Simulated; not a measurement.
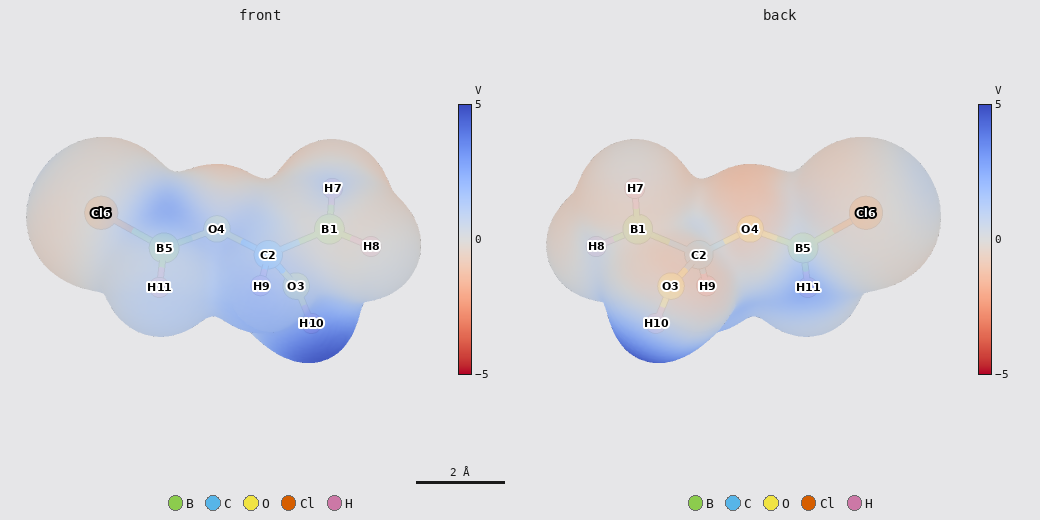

CH₅B₂ClO₂. The molecular electrostatic potential painted on the density surface at 0.004 e/bohr³, seen from the front and from behind; the colour scale runs from red (negative) to blue (positive).

Geometry: PBE0-D4/def2-TZVP.

These are results of an electronic-structure code, RKS PBE0-D4/def2-TZVPP, not measurements.

```xyz
11

B    -1.2911   -1.0311   -0.6374
C    -0.2079    0.0213   -0.3100
O     0.3847   -1.3309   -0.5695
O     0.0913    0.3819    0.9862
B     0.9315    1.3997    1.2505
Cl    1.2540    1.7958    2.9188
H    -1.8166   -1.6155    0.2564
H    -1.6781   -1.1043   -1.7664
H     0.1794    0.7356   -1.0368
H     0.7726   -1.3468   -1.4519
H     1.4456    2.0373    0.3808
```

Q: Where is the surface potential most negative and most positive?

A: The most negative region (about −1.2 V) lies over O4, the most positive (about +4.4 V) over H10. Cl6 shows a σ-hole: about +0.5 V at the tip opposite its bond, against about −0.3 V on its flanks. O4 is a likely acceptor of a hydrogen bond.

Time and hardware: the PBE0-D4/def2-TZVPP single point behind this (11 atoms in its input) took 1.8 s (wall time) on 4 threads (processor not recorded). Command: `dft run in.yaml --threads 4 --pin off --events-out ev --progress --plain --max-ram 10444MiB`. The program was a development build.
